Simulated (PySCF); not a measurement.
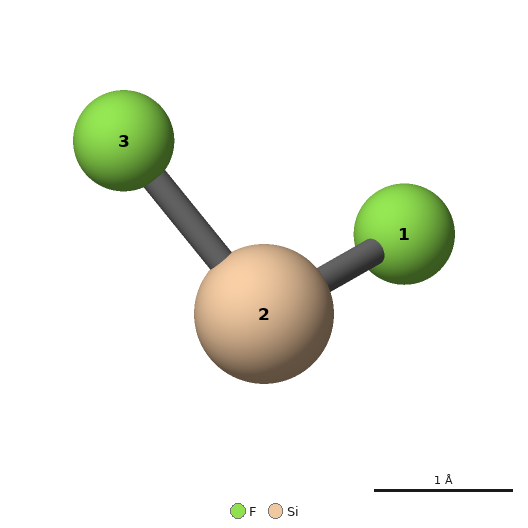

Orthographic view with a scale bar. The computed structure is the end point of a PBE0-D3(BJ)/def2-SVP optimisation. No frequency run is at hand to confirm it as a minimum.

Reconstruct the coordinates (Å) as seen: x to the right, y up, z towards the viewer, origin at the mean of the atomic positions.

```xyz
3
SiF2
F    1.02  -0.03  -0.80
Si   0.00  -0.61   0.33
F   -1.02   0.65   0.47
```

The PBE0-D3(BJ)/def2-SVP geometry optimisation behind this (3 atoms in its input) needed 1.6 s of wall time on one thread (processor not recorded).
